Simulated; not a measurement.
Input

```
crystal:
  periodic: [false, false, false]
  atoms:
    - {symbol: C, position_ang: [-0.482195, 0.200677, 1.452134]}
    - {symbol: C, position_ang: [-0.057666, -0.873833, 0.467079]}
    - {symbol: C, position_ang: [1.423097, -0.783628, 0.145477]}
    - {symbol: O, position_ang: [-0.839709, -0.839904, -0.699422]}
    - {symbol: Zn, position_ang: [-0.892587, 0.569161, -1.769327]}
    - {symbol: O, position_ang: [-0.947241, 1.853307, -2.982772]}
    - {symbol: H, position_ang: [-0.272118, 1.196562, 1.039960]}
    - {symbol: H, position_ang: [-1.552841, 0.130487, 1.653553]}
    - {symbol: H, position_ang: [0.056046, 0.116448, 2.399952]}
    - {symbol: H, position_ang: [-0.249161, -1.854095, 0.927629]}
    - {symbol: H, position_ang: [1.658759, 0.196683, -0.288658]}
    - {symbol: H, position_ang: [2.038710, -0.905316, 1.040746]}
    - {symbol: H, position_ang: [1.703128, -1.553535, -0.575769]}
    - {symbol: H, position_ang: [-1.586212, 2.546995, -2.810579]}
basis:
  gaussian: {orbitals: def2-TZVPP}
hamiltonian: {xc: pbe0, dispersion: d4}
output: {orbitals: {seedname: orbitals}}
```

Run with:

```sh
dft run in.yaml --threads 4 --pin off --events-out ev --progress --plain --max-ram 11315MiB
```

Geometry: PBE0-D4/def2-TZVP.

Computed with RKS PBE0-D4/def2-TZVPP.

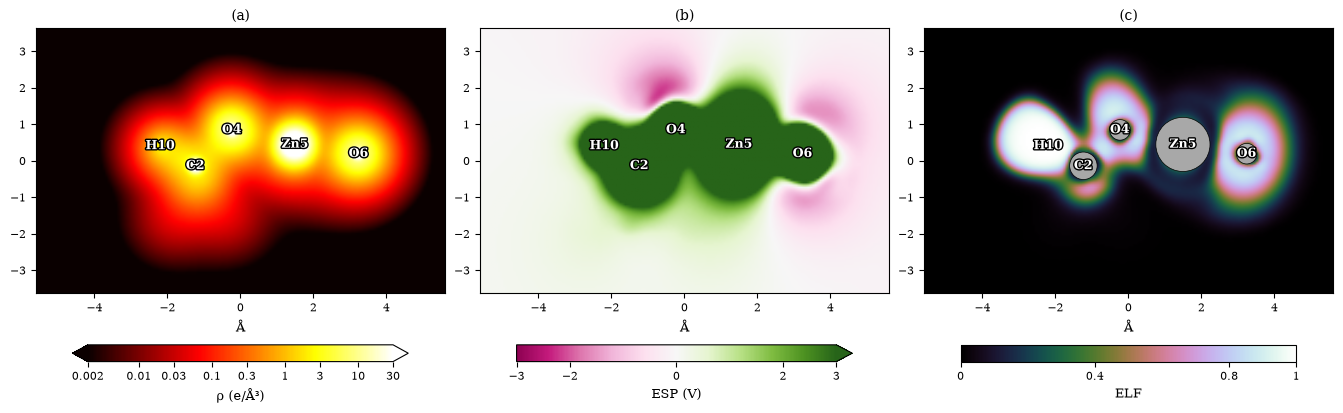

C3H8O2Zn (SMILES CC(C)[O][Zn][OH]). (a) total electron density; (b) electrostatic potential; (c) electron localisation function on the plane of atoms O4, C2 and H10. Grey discs cover the atomic cores in the ELF map.

Q: What do the fields say about this system?

A: Atoms in the plane: C, O, Zn and H.
C–O (1.40 Å): the density is about 2.1 e/Å³ at the midpoint, with its minimum of 1.8 e/Å³ about 0.5 Å from C; the ELF peaks at about 0.85 between the atoms: a polar covalent bond.
Zn–O (1.77 Å): ρ at the midpoint is about 0.95 e/Å³; the ELF peaks at about 0.85 in the valence shell of O, 0.6 Å from its nucleus, and is about 0.25 at the midpoint.
C–H (1.10 Å): the density is about 2.1 e/Å³ at the midpoint; the ELF climbs to about 1 towards the hydrogen, as it does in any bond to H: a covalent bond by its length.
The ELF also peaks beside O6 and O4, away from the bonds: lone-pair regions.
Outside the dense part of the molecule the potential is most negative (−2.2 V) near O4.

Timing: the PBE0-D4/def2-TZVPP single point behind this (14 atoms in its input) needed 6.5 s (wall time) on 4 threads of Arm Neoverse V2. The host was shared with other jobs. The program was a development build.
